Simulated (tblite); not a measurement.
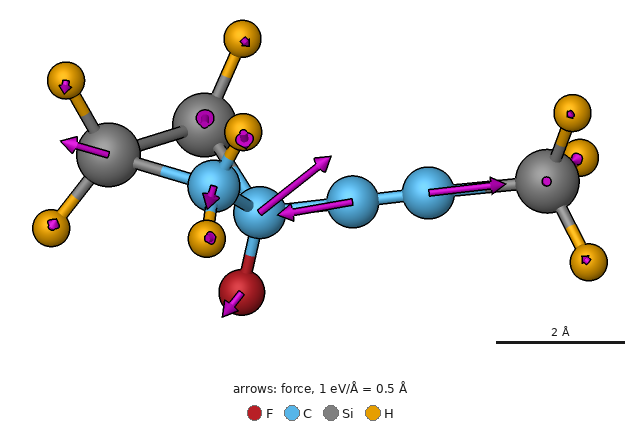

Starting geometry of C$_{4}$H$_{8}$FSi$_{3}$ (multiplicity 2) with the computed forces as purple arrows. A ball-and-stick model, seen at a tilt.

These are results of GFN2-xTB geometry optimisation, gas phase (tblite), not measurements. 

> What follows when this structure is relaxed?

It isn't relaxed: the largest force vector, on a C atom, is 3.08 eV/Å. The final displacements have little in common with the starting forces (cosine between the two patterns 0.06). The largest moves after the best rigid fit, 1.70 Å, are those of H atoms. Largest moves by element: H 1.70 Å, Si 0.84 Å, C 0.55 Å, F 0.43 Å. Among the contacts that change: Si–Si 2.253 → 2.313 Å, C–F 1.356 → 1.401 Å, C–C 1.576 → 1.537 Å, C–C 1.464 → 1.432 Å. Among the angles between lasting bonds that change: Si–Si–H 110.5° → 132.2°, Si–Si–H 116.3° → 133.1°, H–Si–H 114.8° → 105.2°. After 173 geometry steps the energy has fallen by 13.0 kcal/mol.

Run time: the GFN2-xTB geometry optimisation behind this (16 atoms in its input) needed 1.6 s of wall time on one thread of Arm Neoverse V1, with a peak memory of 0.18 GiB. The host was shared with other jobs.
